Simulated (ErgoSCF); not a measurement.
**One shape, several levels: CH5Si (SMILES [CH2][SiH3])**

Aim: a comparison of 5 runs (UHF/STO-3G, UHF/3-21G, UHF/def2-SVP, UB3LYP/STO-3G, UPBE0/def2-SVP) of CH5Si. 

Program for the calculation: ErgoSCF 3.8.

### 1 Starting point

The species is CH5Si (7 atoms), meant as a doublet with charge 0. SMILES: `[CH2][SiH3]`. Geometry: relaxed at PBE0-D4/def2-TZVP.

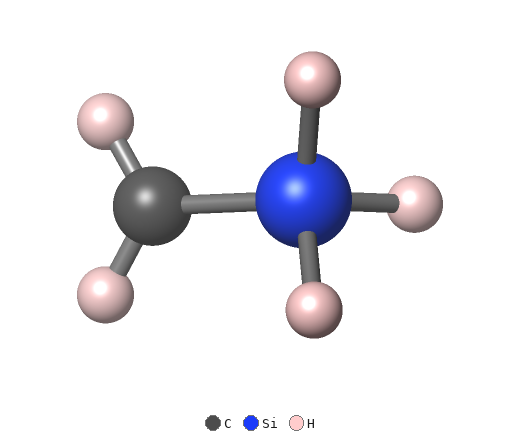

Viewed from a chosen angle; carbon dark grey, silicon blue, hydrogen pink.

### 2 The energy at UHF/STO-3G (run 1)

File input.ego:

```
set_nthreads(1)
molecule_inline Angstrom
C       -0.172600      -1.103000       0.047400
Si       0.132300       0.709800      -0.029000
H       -1.139000      -1.522200       0.308500
H        0.588300      -1.834800      -0.203800
H       -0.191200       1.256600      -1.379100
H       -0.719700       1.420100       0.961800
H        1.563100       1.005600       0.248500
EOF
scf.use_diagonalization = 1
spin_polarization = 1
scf.max_number_of_iterations = 120
scf.output_mulliken_pop = 1
tmpdir = "."
basis = "STO-3G"
run "HF"
```

The basis set STO-3G is read from a file made from the Basis Set Exchange's data (not shown).

Run with:

```console
ergo input.ego
```

What it wrote:

```text
[...]
INSC SCF_general constructor, number of basis functions: 19
[...]
INSC Energy   1 =       -264.49289415425
[...]
INDE E_LUMO =          0.31121133062
[...]
INSC Energy  14 =       -325.86161198942  ( diff     -0.000000000003524 )
[...]
RESC CONVERGED after  14 iterations.
RESC FINAL ENERGY:       -325.86161198942
RESC FINAL <S2> =          0.76729998871
[...]
INSC SCF: dipole_moment_x [atomic units] =      -0.00759325
INSC SCF: dipole_moment_y [atomic units] =      -0.04909973
INSC SCF: dipole_moment_z [atomic units] =       0.00283728
[...]
```

Wall time 1.7 s (1 thread of Arm Neoverse V1, shared host); peak memory 0.26 GiB.

### 3 The energy at UHF/3-21G (run 2)

File job.ego:

```
set_nthreads("env")
molecule_inline
C   -0.32616673  -2.08436792   0.08957302
Si   0.25001077   1.34132760  -0.05480206
H   -2.15239806  -2.87654111   0.58298051
H    1.11172588  -3.46726949  -0.38512618
H   -0.36131564   2.37462985  -2.60612130
H   -1.36003589   2.68360007   1.81753859
H    2.95383091   1.90030859   0.46959694
EOF
scf.use_diagonalization = 1
scf.output_mulliken_pop = 1
basis = "3-21G"
spin_polarization = 1
tmpdir = "."
scf.max_number_of_iterations = 120
charge = 0
run "HF"
```

The basis set 3-21G is read from a file made from the Basis Set Exchange's data (not shown).

Run with:

```console
ergo < job.ego
```

What it wrote:

```text
[...]
INSC SCF_general constructor, number of basis functions: 32
[...]
INSC Energy   1 =       -188.19501113000
[...]
INDE E_LUMO =          0.10112878341
[...]
INSC Energy  19 =       -327.89597765556  ( diff     -0.000000000003524 )
[...]
RESC CONVERGED after  19 iterations.
RESC FINAL ENERGY:       -327.89597765556
RESC FINAL <S2> =          0.76273326884
[...]
INSC SCF: dipole_moment_x [atomic units] =      -0.04479244
INSC SCF: dipole_moment_y [atomic units] =      -0.25770483
INSC SCF: dipole_moment_z [atomic units] =       0.00435735
[...]
```

It took 2.5 s on 1 thread of Arm Neoverse V1, shared host; peak memory 0.26 GiB.

### 4 A single-point energy at UHF/def2-SVP (run 3)

File ergo.in:

```
set_nthreads("env")
scf.use_diagonalization = 1
tmpdir = "."
basis = "def2-SVP"
scf.max_number_of_iterations = 120
spin_polarization = 1
scf.output_mulliken_pop = 1
molecule_inline
C   -0.32616673  -2.08436792   0.08957302
Si   0.25001077   1.34132760  -0.05480206
H   -2.15239806  -2.87654111   0.58298051
H    1.11172588  -3.46726949  -0.38512618
H   -0.36131564   2.37462985  -2.60612130
H   -1.36003589   2.68360007   1.81753859
H    2.95383091   1.90030859   0.46959694
EOF
run "HF"
```

The basis set def2-SVP is read from a file made from the Basis Set Exchange's data (not shown).

Run with:

```console
ergo < ergo.in
```

What it wrote:

```text
[...]
INSC SCF_general constructor, number of basis functions: 57
[...]
INSC Energy   1 =       -118.26489245053
[...]
INDE E_LUMO =          0.09102876340
[...]
INSC Energy  16 =       -329.54292570558  ( diff     -0.000000000007049 )
[...]
RESC CONVERGED after  16 iterations.
RESC FINAL ENERGY:       -329.54292570558
RESC FINAL <S2> =          0.76043247205
[...]
INSC SCF: dipole_moment_x [atomic units] =      -0.04735028
INSC SCF: dipole_moment_y [atomic units] =      -0.28165163
INSC SCF: dipole_moment_z [atomic units] =       0.01009111
[...]
```

It took 13 s on 1 thread of Arm Neoverse V1, shared host; peak memory 0.26 GiB.

Run 4 isn't shown in full; the table further down has it.

### 5 A single-point energy at UPBE0/def2-SVP (run 5)

File ergo.in:

```
set_nthreads("env")
molecule_inline Angstrom
C     -0.172600    -1.103000     0.047400
Si     0.132300     0.709800    -0.029000
H     -1.139000    -1.522200     0.308500
H      0.588300    -1.834800    -0.203800
H     -0.191200     1.256600    -1.379100
H     -0.719700     1.420100     0.961800
H      1.563100     1.005600     0.248500
EOF
XC.sparse_mode = 0
spin_polarization = 1
scf.use_diagonalization = 1
charge = 0
scf.max_number_of_iterations = 120
XC.angint = 41
tmpdir = "."
basis = "def2-SVP"
scf.output_mulliken_pop = 1
XC.radint = 1e-11
run "PBE0"
```

The basis set def2-SVP is read from a file made from the Basis Set Exchange's data (not shown).

Run with:

```console
ergo ergo.in
```

What it wrote:

```text
[...]
INDF Weighted mixed functional:
[...]
INSC Energy   1 =       -123.35740870550
[...]
INDE E_LUMO =         -0.07867363834
[...]
INSC Energy  17 =       -330.23471344545  ( diff     -0.000000000002785 )
[...]
RESC CONVERGED after  17 iterations.
RESC FINAL ENERGY:       -330.23471344545
RESC FINAL <S2> =          0.75432170664
[...]
INSC SCF: dipole_moment_x [atomic units] =      -0.04790591
INSC SCF: dipole_moment_y [atomic units] =      -0.26197889
INSC SCF: dipole_moment_z [atomic units] =      -0.00175767
[...]
```

Wall time 21 s (1 thread of Arm Neoverse V1, shared host); peak memory 0.26 GiB.

### 6 Overview of the runs

```tsv
run	level	integration grid	radint	energy (Eh)	dipole moment (D)	⟨S²⟩	wall time
1	UHF/STO-3G	–	–	-325.861612	0.13	0.767	1.7 s
2	UHF/3-21G	–	–	-327.895978	0.66	0.763	2.5 s
3	UHF/def2-SVP	–	–	-329.542926	0.73	0.760	13 s
4	UB3LYP/STO-3G	Turbo	1e-11	-326.704738	0.14	0.755	3.6 s
5	UPBE0/def2-SVP	Turbo	1e-11	-330.234713	0.68	0.754	21 s
```

### 7 Results

```
            quantity          value
 run 5: total energy  -330.23471 Eh
run 5: dipole moment         0.68 D
         run 5: ⟨S²⟩          0.754
```

What this shows: The dipole moment (its size) runs from 0.13 D (UHF/STO-3G) to 0.73 D (UHF/def2-SVP). Totals of different functionals can't be ranked against each other. In runs 1, 4 the basis is minimal, so the values are rough. All runs together took 41 s, the longest 21 s.
